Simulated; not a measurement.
# UPBE/aug-cc-pVDZ run of C2H5Si (SMILES C=C[SiH2])

What is the vertical doublet–quartet gap of C2H5Si at UPBE/aug-cc-pVDZ? 

Program for the calculation: unnamed code.

25 further runs of the same task are left out: 25 set aside as unsound or not needed.

**1. The molecule**

C2H5Si has 8 atoms, charge 0, and is taken as a doublet. SMILES: `C=C[SiH2]`. The shape is that of a PBE0-D4/def2-TZVP optimisation.

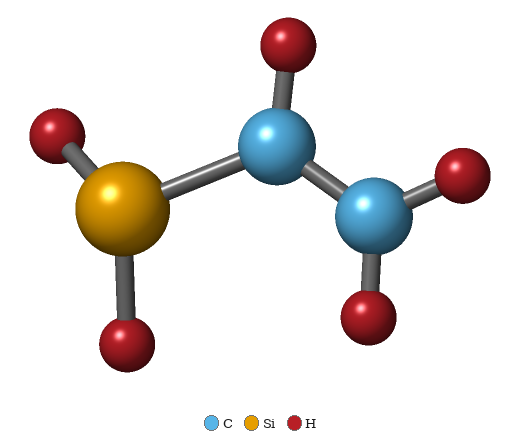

Viewed from a chosen angle; carbon blue, silicon amber, hydrogen red.

**2. The energy at UPBE/aug-cc-pVDZ**

Input file job.yaml:

```yaml
crystal:
  periodic: [false, false, false]
  atoms:
    - {symbol: C, position_ang: [-0.408600, 0.930200, -0.877900]}
    - {symbol: C, position_ang: [-0.357700, 0.348900, 0.326600]}
    - {symbol: Si, position_ang: [0.886400, -0.913500, 0.807600]}
    - {symbol: H, position_ang: [0.266200, 0.644900, -1.679900]}
    - {symbol: H, position_ang: [-1.129000, 1.708400, -1.111700]}
    - {symbol: H, position_ang: [-1.056700, 0.689200, 1.089200]}
    - {symbol: H, position_ang: [1.531500, -1.544100, -0.375100]}
    - {symbol: H, position_ang: [0.360000, -1.921200, 1.765400]}
basis:
  gaussian:
    orbitals: aug-cc-pVDZ
magnetization:
  spin_polarized: true
  initial_magnetization: 1
hamiltonian:
  xc: pbe
accuracy: high
output: {orbitals: {seedname: orbitals}}
```

The run is started by

```sh
dft run job.yaml --threads 1 --pin off --max-ram 3480MiB --events-out events.jsonl --progress --plain --runs-dir runs
```

Output:

```text
Warning: RAYON_NUM_THREADS=1 ignored (pool sized by the plan → 1); use --threads N
Functional definition: PBE
  name "PBE"
  parameter kappa = 0.804
  parameter beta = 0.06672455060314922
  exchange = pbe_x(kappa = kappa, mu = beta*pi^2/3)
  correlation = pbe_c(beta = beta)
2333 factors; integrals over basis functions are off by at most 3.9e-9 eV
mean field evaluation 1: about -10003.9557 eV, gradient 5.6e1 eV
mean field evaluation 2: about -9828.6403 eV, gradient 1.3e2 eV
mean field evaluation 4: about -10022.9656 eV, gradient 9.9e0 eV
mean field evaluation 8: about -10023.9507 eV, gradient 8.2e-2 eV
mean field evaluation 16: about -10023.9489 eV, gradient 1.1e-4 eV
mean field -10023.94886311 eV, -368.3733262427 hartree, gradient 3.8e-8 eV, S^2 0.756174; 0 other end points of the search recorded, 0 dependent functions left out
reference -10023.94887257 eV, -368.3733265904 hartree; 16, 15 occupied and 102, 103 virtual orbitals, 2333 factors
Total energy: -10023.94887257 eV, -368.3733265904 hartree
```

Run time: 15 s. Hardware: 1 thread of Arm Neoverse V2, shared host; peak memory 0.4 GiB.

**3. The quartet at the same level**

job.yaml, as its differences from that of step 2:

```diff
@@ -16,3 +16,3 @@
   spin_polarized: true
-  initial_magnetization: 1
+  initial_magnetization: 3
 hamiltonian:
```

The run is started by

```sh
dft run job.yaml --threads 1 --pin off --max-ram 3480MiB --events-out events.jsonl --progress --plain --runs-dir runs
```

Output:

```text
Warning: RAYON_NUM_THREADS=1 ignored (pool sized by the plan → 1); use --threads N
[... 6 set-up lines as earlier in the session ...]
2333 factors; integrals over basis functions are off by at most 3.9e-9 eV
mean field evaluation 1: about -9995.2903 eV, gradient 5.9e1 eV
mean field evaluation 2: about -9741.8711 eV, gradient 1.5e2 eV
mean field evaluation 4: about -10014.8479 eV, gradient 2.0e1 eV
mean field evaluation 8: about -10019.1478 eV, gradient 2.4e-1 eV
mean field evaluation 16: about -10019.1457 eV, gradient 1.0e-4 eV
mean field evaluation 32: about -10019.0355 eV, gradient 3.0e0 eV
mean field -10019.14566459 eV, -368.1968119527 hartree, gradient 1.9e-8 eV, S^2 3.757347; 3 other end points of the search recorded, 0 dependent functions left out
reference -10019.14567194 eV, -368.1968122228 hartree; 17, 14 occupied and 101, 104 virtual orbitals, 2333 factors
Total energy: -10019.14567194 eV, -368.1968122228 hartree
```

Wall time 17 s (1 thread of Arm Neoverse V2, shared host); peak memory 0.45 GiB.

**4. What came out**

Level: UPBE/aug-cc-pVDZ.

| quantity | value |
| --- | --- |
| doublet: total energy | -368.37333 Eh |
| doublet: HOMO energy (highest over α and β) | -4.77 eV |
| doublet: LUMO energy (lowest over α and β) | -3.33 eV |
| doublet: ⟨S²⟩ | 0.756 |
| quartet: total energy | -368.19681 Eh |
| quartet: HOMO energy (highest over α and β) | -2.56 eV |
| quartet: ⟨S²⟩ | 3.757 |
| vertical energy of the quartet above the doublet | 4.803 eV |

In words: At this shape the quartet lies 4.80 eV (463 kJ/mol) above the doublet.
